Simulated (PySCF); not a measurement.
# C₄H₁₀Si: core binding energies at several levels of theory, part 4 of 4

PySCF 2.14.0. Atoms count from 0. The steps go on from the part before.

## (9) Core-electron binding energies: SCAN, X2C

What the job is given:

```
{"job": {"kind": "xps", "basis": "def2-TZVP"}, "charge": 0, "multiplicity": 1}
C      2.358616    -1.062576    -0.424704
C      2.071937     0.239193    -0.542970
Si     0.342829     0.952832    -0.434476
C     -0.927406    -0.380995    -0.030689
C     -2.360512     0.133414     0.071987
H      3.385236    -1.442959    -0.485927
H      1.580507    -1.816618    -0.260099
H      2.909540     0.932146    -0.702298
H      0.319779     2.019718     0.619362
H     -0.013368     1.622257    -1.728812
H     -0.854599    -1.162416    -0.807545
H     -0.619510    -0.861772     0.914208
H     -3.068252    -0.675972     0.311371
H     -2.695101     0.591796    -0.872365
H     -2.461339     0.898876     0.857781
```

Method: delta-SCF UKS SCAN, def2-TZVP on the ionised atom, pcseg-1 elsewhere, spin-free X2C.

Log:

```text
ground state, core basis on atom 0 (C), 141 functions
  cycle   1  E = -448.32444175  |g| = 5.35e-01
  cycle   2  E = -448.25706534  |g| = 7.14e-01
  cycle   3  E = -448.40477426  |g| = 4.59e-02
  cycle   4  E = -448.40511729  |g| = 3.53e-02
  cycle   5  E = -448.40540844  |g| = 1.25e-02
  cycle   6  E = -448.40544889  |g| = 4.52e-03
  cycle   7  E = -448.40545446  |g| = 7.48e-04
  cycle   8  E = -448.40545556  |g| = 2.59e-04
  E(ground) = -448.44583754 Eh
hole in C 1s of atom 0
  cycle   1  E = -437.15417512  |g| = 1.46e+00
  cycle   2  E = -435.32623913  |g| = 1.91e+00
  cycle   3  E = -437.37070309  |g| = 7.33e-01
  cycle   4  E = -437.62870113  |g| = 4.16e-01
  cycle   5  E = -437.70429002  |g| = 1.63e-01
  cycle   6  E = -437.71687581  |g| = 4.92e-02
  cycle   7  E = -437.71824818  |g| = 1.34e-02
  cycle   8  E = -437.71837672  |g| = 4.79e-03
  cycle   9  E = -437.71840157  |g| = 2.59e-03
  cycle  10  E = -437.71841333  |g| = 1.44e-03
  cycle  11  E = -437.71841656  |g| = 8.24e-04
  cycle  12  E = -437.71841844  |g| = 3.29e-04
  E(ion) = -437.75781445 Eh   <S^2> = 0.7891   hole on atom = 1.000   binding energy = 290.836 eV
ground state, core basis on atom 1 (C), 141 functions
  cycle   1  E = -448.40571466  |g| = 3.22e-02
  cycle   2  E = -448.40466937  |g| = 6.96e-02
  cycle   3  E = -448.40599920  |g| = 3.96e-03
  cycle   4  E = -448.40600244  |g| = 2.17e-03
  cycle   5  E = -448.40600515  |g| = 7.18e-04
  cycle   6  E = -448.40600487  |g| = 1.79e-04
  E(ground) = -448.44649265 Eh
hole in C 1s of atom 1
  cycle   1  E = -437.16588578  |g| = 1.47e+00
  cycle   2  E = -434.91229020  |g| = 2.02e+00
  cycle   3  E = -437.37773006  |g| = 7.35e-01
  cycle   4  E = -437.65656741  |g| = 3.84e-01
  cycle   5  E = -437.71549529  |g| = 1.71e-01
  cycle   6  E = -437.72956497  |g| = 5.97e-02
  cycle   7  E = -437.73162548  |g| = 1.28e-02
  cycle   8  E = -437.73177781  |g| = 5.54e-03
  cycle   9  E = -437.73182873  |g| = 4.07e-03
  cycle  10  E = -437.73186543  |g| = 2.52e-03
  cycle  11  E = -437.73188557  |g| = 1.46e-03
  cycle  12  E = -437.73189298  |g| = 7.14e-04
  cycle  13  E = -437.73189508  |g| = 3.14e-04
  E(ion) = -437.77105473 Eh   <S^2> = 0.8069   hole on atom = 1.000   binding energy = 290.493 eV
ground state, core basis on atom 2 (Si), 143 functions
  cycle   1  E = -448.43156489  |g| = 4.35e-02
  cycle   2  E = -448.43105101  |g| = 5.44e-02
  cycle   3  E = -448.43167508  |g| = 2.22e-02
  cycle   4  E = -448.43181324  |g| = 2.13e-03
  cycle   5  E = -448.43181355  |g| = 6.38e-04
  cycle   6  E = -448.43181352  |g| = 2.37e-04
  E(ground) = -448.43081173 Eh
hole in Si 1s of atom 2
  cycle   1  E = -379.50237413  |g| = 2.95e+00
  cycle   2  E = -379.54008856  |g| = 1.71e+00
  cycle   3  E = -380.07735211  |g| = 7.34e-01
  cycle   4  E = -380.37678077  |g| = 3.35e-01
  cycle   5  E = -380.43033190  |g| = 1.48e-01
  cycle   6  E = -380.44311733  |g| = 2.33e-02
  cycle   7  E = -380.44338872  |g| = 9.41e-03
  cycle   8  E = -380.44343880  |g| = 2.99e-03
  cycle   9  E = -380.44344215  |g| = 1.27e-03
  cycle  10  E = -380.44344465  |g| = 4.36e-04
  E(ion) = -380.45019214 Eh   <S^2> = 0.7521   hole on atom = 1.000   binding energy = 1849.847 eV
hole in Si 2p of atom 2
  cycle   1  E = -444.17697155  |g| = 1.19e+00
  cycle   2  E = -443.98770428  |g| = 1.06e+00
  cycle   3  E = -444.39580631  |g| = 4.01e-01
  cycle   4  E = -444.48052356  |g| = 1.81e-01
  cycle   5  E = -444.49720944  |g| = 5.44e-02
  cycle   6  E = -444.49881977  |g| = 1.70e-02
  cycle   7  E = -444.49898761  |g| = 3.95e-03
  cycle   8  E = -444.49899636  |g| = 1.40e-03
  cycle   9  E = -444.49899658  |g| = 4.82e-04
  E(ion) = -444.51017183 Eh   <S^2> = 0.7520   hole on atom = 1.003   binding energy = 106.686 eV
  2p3/2 = 106.489 eV   2p1/2 = 107.100 eV
ground state, core basis on atom 3 (C), 141 functions
  cycle   1  E = -448.40491315  |g| = 2.29e-02
  cycle   2  E = -448.40492539  |g| = 2.06e-02
  cycle   3  E = -448.40504079  |g| = 4.30e-03
  cycle   4  E = -448.40504704  |g| = 1.74e-03
  cycle   5  E = -448.40504831  |g| = 7.25e-04
  cycle   6  E = -448.40504631  |g| = 2.54e-04
  E(ground) = -448.44526852 Eh
hole in C 1s of atom 3
  cycle   1  E = -437.17004212  |g| = 1.47e+00
  cycle   2  E = -436.51450961  |g| = 1.67e+00
  cycle   3  E = -437.66132912  |g| = 3.80e-01
  cycle   4  E = -437.72200053  |g| = 1.03e-01
  cycle   5  E = -437.72510993  |g| = 7.39e-02
  cycle   6  E = -437.72803004  |g| = 1.71e-02
  cycle   7  E = -437.72819764  |g| = 4.22e-03
  cycle   8  E = -437.72821247  |g| = 1.66e-03
  cycle   9  E = -437.72821578  |g| = 7.18e-04
  cycle  10  E = -437.72821556  |g| = 3.46e-04
  E(ion) = -437.76722892 Eh   <S^2> = 0.7671   hole on atom = 1.000   binding energy = 290.564 eV
ground state, core basis on atom 4 (C), 141 functions
  cycle   1  E = -448.40417905  |g| = 1.77e-02
  cycle   2  E = -448.40413445  |g| = 2.07e-02
  cycle   3  E = -448.40424227  |g| = 2.11e-03
  cycle   4  E = -448.40424381  |g| = 1.20e-03
  cycle   5  E = -448.40424322  |g| = 3.36e-04
  E(ground) = -448.44436196 Eh
hole in C 1s of atom 4
  cycle   1  E = -437.16595787  |g| = 1.46e+00
  cycle   2  E = -436.63959169  |g| = 1.59e+00
  cycle   3  E = -437.65190044  |g| = 3.55e-01
  cycle   4  E = -437.70155719  |g| = 1.09e-01
  cycle   5  E = -437.70626402  |g| = 6.37e-02
  cycle   6  E = -437.70838585  |g| = 1.80e-02
  cycle   7  E = -437.70857839  |g| = 4.38e-03
  cycle   8  E = -437.70859301  |g| = 1.85e-03
  cycle   9  E = -437.70859865  |g| = 7.00e-04
  cycle  10  E = -437.70859841  |g| = 3.83e-04
  E(ion) = -437.74750187 Eh   <S^2> = 0.7668   hole on atom = 1.000   binding energy = 291.076 eV
```

Run time: 43 s. Hardware: 1 thread of Arm Neoverse V1, shared host; peak memory 0.64 GiB.

Binding energies by hole, beside the orbital energy of the ground state; the difference holds orbital relaxation and, for a density functional, its self-interaction error:

```tsv
hole	stands for	environment	ΔSCF (eV; 2p as the shell's mean)	−ε (eV)	⟨S²⟩
C1s on C0	C0	terminal =CH2 carbon	290.84	273.8	0.789
C1s on C1	C1	alkene CH	290.49	273.5	0.807
Si1s on Si2	Si2	silicon bonded to 2 C, 2 H	1849.85	1793.9	0.752
Si2p on Si2	Si2	silicon bonded to 2 C, 2 H	106.69	95.9	0.752
C1s on C3	C3	sp3 CH2 bonded to Si	290.56	273.3	0.767
C1s on C4	C4	methyl carbon	291.08	273.4	0.767
```

With the spin-orbit splitting: Si2 2p3/2 106.49, 2p1/2 107.10 eV. The table gives each 2p level as the mean over the whole 2p shell (two parts 2p3/2, one part 2p1/2), which differs a little from the single hole in the log.

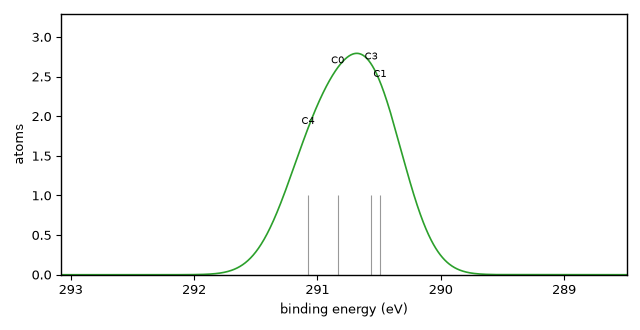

The C1s photoelectron lines, weighted by the number of atoms. Lines are broadened to a width of 0.60 eV (Gaussian).

## (10) X-ray photoelectron lines: SCAN, non-relativistic

Settings changed since step 9:

```diff
@@ -1,2 +1,2 @@
-{"job": {"kind": "xps", "basis": "def2-TZVP"}, "charge": 0, "multiplicity": 1}
+{"job": {"kind": "xps", "x2c": false}, "charge": 0, "multiplicity": 1}
 C      2.358616    -1.062576    -0.424704
```

Level: delta-SCF UKS SCAN, pcX-2 on the ionised atom, pcseg-1 elsewhere, non-relativistic.

Log:

```text
ground state, core basis on atom 0 (C), 155 functions
  cycle   1  E = -447.71717418  |g| = 5.37e-01
  cycle   2  E = -447.65133923  |g| = 7.10e-01
  cycle   3  E = -447.79688197  |g| = 4.55e-02
  cycle   4  E = -447.79721696  |g| = 3.56e-02
  cycle   5  E = -447.79750266  |g| = 1.31e-02
  cycle   6  E = -447.79754836  |g| = 4.70e-03
  cycle   7  E = -447.79755636  |g| = 7.72e-04
  cycle   8  E = -447.79755444  |g| = 2.56e-04
  E(ground) = -447.83767464 Eh
hole in C 1s of atom 0
  cycle   1  E = -436.54806699  |g| = 1.50e+00
  cycle   2  E = -434.66994877  |g| = 2.08e+00
  cycle   3  E = -436.82359534  |g| = 6.89e-01
  cycle   4  E = -437.03794890  |g| = 4.27e-01
  cycle   5  E = -437.11743696  |g| = 1.59e-01
  cycle   6  E = -437.12827673  |g| = 4.42e-02
  cycle   7  E = -437.12935230  |g| = 1.34e-02
  cycle   8  E = -437.12947279  |g| = 5.06e-03
  cycle   9  E = -437.12949885  |g| = 2.64e-03
  cycle  10  E = -437.12950940  |g| = 1.33e-03
  cycle  11  E = -437.12951307  |g| = 8.41e-04
  cycle  12  E = -437.12951422  |g| = 2.93e-04
  E(ion) = -437.16888177 Eh   <S^2> = 0.7927   hole on atom = 1.000   binding energy = 290.313 eV
ground state, core basis on atom 1 (C), 155 functions
  cycle   1  E = -447.79792586  |g| = 4.74e-02
  cycle   2  E = -447.79706239  |g| = 6.40e-02
  cycle   3  E = -447.79804004  |g| = 2.13e-02
  cycle   4  E = -447.79817034  |g| = 3.40e-03
  cycle   5  E = -447.79817217  |g| = 7.64e-04
  cycle   6  E = -447.79817153  |g| = 2.52e-04
  E(ground) = -447.83843047 Eh
hole in C 1s of atom 1
  cycle   1  E = -436.56033431  |g| = 1.51e+00
  cycle   2  E = -434.25766544  |g| = 2.19e+00
  cycle   3  E = -436.83375386  |g| = 6.88e-01
  cycle   4  E = -437.06729441  |g| = 3.93e-01
  cycle   5  E = -437.12919472  |g| = 1.68e-01
  cycle   6  E = -437.14149309  |g| = 5.43e-02
  cycle   7  E = -437.14318125  |g| = 1.32e-02
  cycle   8  E = -437.14333427  |g| = 5.87e-03
  cycle   9  E = -437.14338088  |g| = 4.13e-03
  cycle  10  E = -437.14341616  |g| = 2.49e-03
  cycle  11  E = -437.14343637  |g| = 1.37e-03
  cycle  12  E = -437.14344394  |g| = 6.91e-04
  cycle  13  E = -437.14344579  |g| = 3.00e-04
  E(ion) = -437.18260248 Eh   <S^2> = 0.8115   hole on atom = 1.000   binding energy = 289.960 eV
ground state, core basis on atom 2 (Si), 166 functions
  cycle   1  E = -447.83429952  |g| = 2.72e-02
  cycle   2  E = -447.83402634  |g| = 3.60e-02
  cycle   3  E = -447.83435102  |g| = 1.26e-02
  cycle   4  E = -447.83439698  |g| = 2.75e-03
  cycle   5  E = -447.83439722  |g| = 3.79e-04
  E(ground) = -447.83405276 Eh
hole in Si 1s of atom 2
  cycle   1  E = -379.09221583  |g| = 4.32e+00
  cycle   2  E = -379.15666728  |g| = 2.13e+00
  cycle   3  E = -379.67957837  |g| = 8.63e-01
  cycle   4  E = -380.02137558  |g| = 4.55e-01
  cycle   5  E = -380.12833271  |g| = 1.86e-01
  cycle   6  E = -380.14743925  |g| = 3.59e-02
  cycle   7  E = -380.14794543  |g| = 1.68e-02
  cycle   8  E = -380.14810558  |g| = 4.92e-03
  cycle   9  E = -380.14812040  |g| = 1.34e-03
  cycle  10  E = -380.14812002  |g| = 4.79e-04
  E(ion) = -380.15435349 Eh   <S^2> = 0.7524   hole on atom = 1.000   binding energy = 1841.658 eV
hole in Si 2p of atom 2
  cycle   1  E = -443.58293482  |g| = 1.23e+00
  cycle   2  E = -443.39623686  |g| = 1.13e+00
  cycle   3  E = -443.82065987  |g| = 3.78e-01
  cycle   4  E = -443.89009527  |g| = 1.89e-01
  cycle   5  E = -443.90808161  |g| = 6.08e-02
  cycle   6  E = -443.91008631  |g| = 1.75e-02
  cycle   7  E = -443.91025024  |g| = 5.17e-03
  cycle   8  E = -443.91026472  |g| = 1.40e-03
  cycle   9  E = -443.91026625  |g| = 5.44e-04
  cycle  10  E = -443.91026688  |g| = 2.08e-04
  E(ion) = -443.92099631 Eh   <S^2> = 0.7523   hole on atom = 1.002   binding energy = 106.480 eV
  2p3/2 = 106.280 eV   2p1/2 = 106.896 eV
ground state, core basis on atom 3 (C), 155 functions
  cycle   1  E = -447.79713013  |g| = 4.31e-02
  cycle   2  E = -447.79713773  |g| = 2.06e-02
  cycle   3  E = -447.79721949  |g| = 1.20e-02
  cycle   4  E = -447.79725677  |g| = 2.82e-03
  cycle   5  E = -447.79725764  |g| = 3.25e-04
  E(ground) = -447.83724101 Eh
hole in C 1s of atom 3
  cycle   1  E = -436.56493045  |g| = 1.51e+00
  cycle   2  E = -435.86331379  |g| = 1.84e+00
  cycle   3  E = -437.09413802  |g| = 3.27e-01
  cycle   4  E = -437.13302472  |g| = 1.09e-01
  cycle   5  E = -437.13615062  |g| = 7.57e-02
  cycle   6  E = -437.13912594  |g| = 1.87e-02
  cycle   7  E = -437.13930318  |g| = 7.48e-03
  cycle   8  E = -437.13933944  |g| = 1.65e-03
  cycle   9  E = -437.13934298  |g| = 9.11e-04
  cycle  10  E = -437.13934319  |g| = 4.24e-04
  E(ion) = -437.17833470 Eh   <S^2> = 0.7687   hole on atom = 1.000   binding energy = 290.044 eV
ground state, core basis on atom 4 (C), 155 functions
  cycle   1  E = -447.79629933  |g| = 3.97e-02
  cycle   2  E = -447.79626025  |g| = 1.95e-02
  cycle   3  E = -447.79630075  |g| = 1.47e-02
  cycle   4  E = -447.79635404  |g| = 5.07e-04
  cycle   5  E = -447.79635305  |g| = 1.85e-04
  E(ground) = -447.83623265 Eh
hole in C 1s of atom 4
  cycle   1  E = -436.56029866  |g| = 1.50e+00
  cycle   2  E = -435.97989794  |g| = 1.75e+00
  cycle   3  E = -437.07902321  |g| = 3.11e-01
  cycle   4  E = -437.11149892  |g| = 1.13e-01
  cycle   5  E = -437.11573612  |g| = 7.28e-02
  cycle   6  E = -437.11843690  |g| = 1.95e-02
  cycle   7  E = -437.11864126  |g| = 7.17e-03
  cycle   8  E = -437.11867546  |g| = 1.93e-03
  cycle   9  E = -437.11867886  |g| = 9.31e-04
  cycle  10  E = -437.11867954  |g| = 4.36e-04
  E(ion) = -437.15764493 Eh   <S^2> = 0.7686   hole on atom = 1.000   binding energy = 290.579 eV
```

Wall time 45 s (1 thread of Arm Neoverse V1, shared host); peak memory 0.64 GiB.

The holes in one table. −ε is the ground-state orbital energy:

```tsv
hole	stands for	environment	ΔSCF (eV; 2p as the shell's mean)	−ε (eV)	⟨S²⟩
C1s on C0	C0	terminal =CH2 carbon	290.31	273.8	0.793
C1s on C1	C1	alkene CH	289.96	273.5	0.811
Si1s on Si2	Si2	silicon bonded to 2 C, 2 H	1841.66	1788.8	0.752
Si2p on Si2	Si2	silicon bonded to 2 C, 2 H	106.49	95.8	0.752
C1s on C3	C3	sp3 CH2 bonded to Si	290.04	273.3	0.769
C1s on C4	C4	methyl carbon	290.58	273.4	0.769
```

With the spin-orbit splitting: Si2 2p3/2 106.28, 2p1/2 106.90 eV. The table gives each 2p level as the mean over the whole 2p shell (two parts 2p3/2, one part 2p1/2), which differs a little from the single hole in the log.

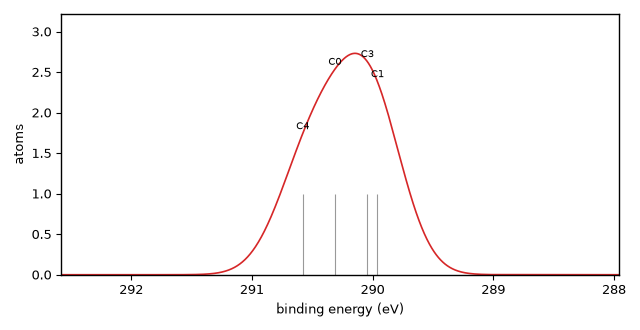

The C1s photoelectron lines, weighted by the number of atoms. Lines are broadened to a width of 0.60 eV (Gaussian).

## (11) Outcome

The summary covers parts 1 to 4.

| quantity | value |
| --- | --- |
| point group | C1 |
| rotational constants (main isotopes) | 8.32, 2.00, 1.68 GHz |
| C1s binding energies, SCAN/pcX-2 | C4 290.68, C0 290.42, C3 290.15, C1 290.07 eV |
| Si1s binding energies, SCAN/pcX-2 | Si2 1846.01 eV |
| Si2p binding energies, SCAN/pcX-2 | Si2 106.44 eV |
| C1s binding energies, B3LYP/pcX-2 | C4 290.79, C0 290.56, C3 290.20, C1 290.15 eV |
| Si1s binding energies, B3LYP/pcX-2 | Si2 1844.69 eV |
| Si2p binding energies, B3LYP/pcX-2 | Si2 106.45 eV |
| C1s binding energies, PBE0/pcX-2 | C4 290.23, C0 290.00, C3 289.71, C1 289.64 eV |
| Si1s binding energies, PBE0/pcX-2 | Si2 1843.84 eV |
| Si2p binding energies, PBE0/pcX-2 | Si2 106.11 eV |
| C1s binding energies, PBE/pcX-2 | C4 289.86, C0 289.61, C3 289.36, C1 289.29 eV |
| Si1s binding energies, PBE/pcX-2 | Si2 1842.70 eV |
| Si2p binding energies, PBE/pcX-2 | Si2 105.78 eV |
| C1s binding energies, HF/pcX-2 (standing for 2 of 4 atoms) | C4 290.55, C3 289.87 eV |
| Si1s binding energies, HF/pcX-2 | Si2 1846.89 eV |
| Si2p binding energies, HF/pcX-2 | Si2 105.89 eV |
| C1s binding energies, SCAN/pcX-1 | C4 290.68, C0 290.44, C3 290.15, C1 290.08 eV |
| Si1s binding energies, SCAN/pcX-1 | Si2 1846.09 eV |
| Si2p binding energies, SCAN/pcX-1 | Si2 106.62 eV |
| C1s binding energies, SCAN/def2-TZVP | C4 291.08, C0 290.84, C3 290.56, C1 290.49 eV |
| Si1s binding energies, SCAN/def2-TZVP | Si2 1849.85 eV |
| Si2p binding energies, SCAN/def2-TZVP | Si2 106.69 eV |
| C1s binding energies, SCAN/pcX-2, non-relativistic | C4 290.58, C0 290.31, C3 290.04, C1 289.96 eV |
| Si1s binding energies, SCAN/pcX-2, non-relativistic | Si2 1841.66 eV |
| Si2p binding energies, SCAN/pcX-2, non-relativistic | Si2 106.49 eV |

In words: Single values in the summary come from the first sound run of each kind (SCAN/pcX-2), which need not be the best level. The start of the PBE0/def2-SVP relaxation was shaken at random by about 0.01 Å, so part of the energy gained, and of the first lengths quoted, undoes that. Over 7 steps the energy fell by 0.169 eV; of the close pairs, Si2–H9 changed most, 1.451 to 1.500 Å. No frequency check was run at this level, so the end point may be a saddle. At SCAN/pcX-2: The C1s levels kept as sound span 0.62 eV, from C1 (alkene CH) up to C4 (methyl carbon). At B3LYP/pcX-2: C4 (methyl carbon) binds its C1s electron 0.64 eV more tightly than C1 (alkene CH). At PBE/pcX-2: C4 (methyl carbon) binds its C1s electron 0.57 eV more tightly than C1 (alkene CH). At HF/pcX-2: C4 (methyl carbon) binds its C1s electron 0.67 eV more tightly than C3 (sp3 CH2 bonded to Si). Only 2 of the 4 C atoms are covered by sound results. At SCAN/pcX-1: The C1s levels kept as sound span 0.61 eV, from C1 (alkene CH) up to C4 (methyl carbon). At SCAN/def2-TZVP: The C1s levels kept as sound span 0.58 eV, from C1 (alkene CH) up to C4 (methyl carbon). At SCAN/pcX-2, non-relativistic: C4 (methyl carbon) binds its C1s electron 0.62 eV more tightly than C1 (alkene CH).
